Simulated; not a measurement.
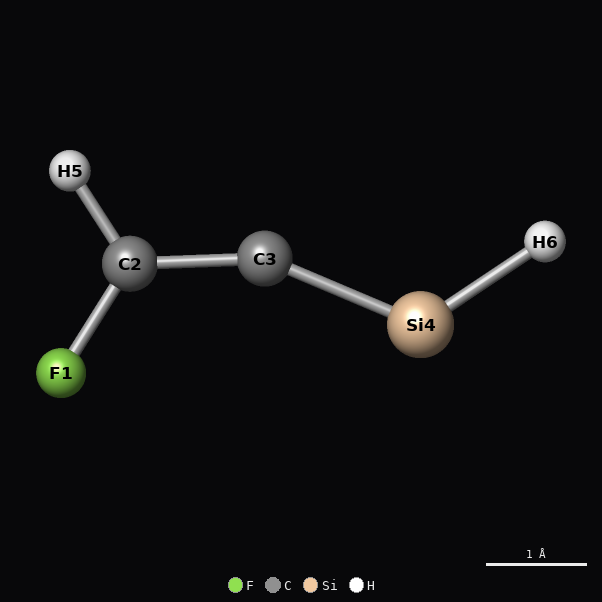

The view is orthographic, and the bar gives the scale. State: charge +1, singlet. Computed geometry: PBE-D4/def2-SVP optimisation. No frequency run is at hand to confirm it as a minimum.

Write Cartesian coordinates in Å in the frame of the picture: x to the right, y up, z towards the viewer, origin at the mean of the atomic positions.

```xyz
6
C2H2FSi
F   -1.88  -1.01   0.01
C   -1.19   0.08  -0.02
C    0.16   0.14   0.00
Si   1.73  -0.53   0.04
H   -1.79   1.02  -0.05
H    2.98   0.31   0.03
```

Time and hardware: the calculation behind this (6 atoms in its input) needed 15 s (wall time) on 2 threads of Arm Neoverse V1. The host was shared, and the program was a development build.
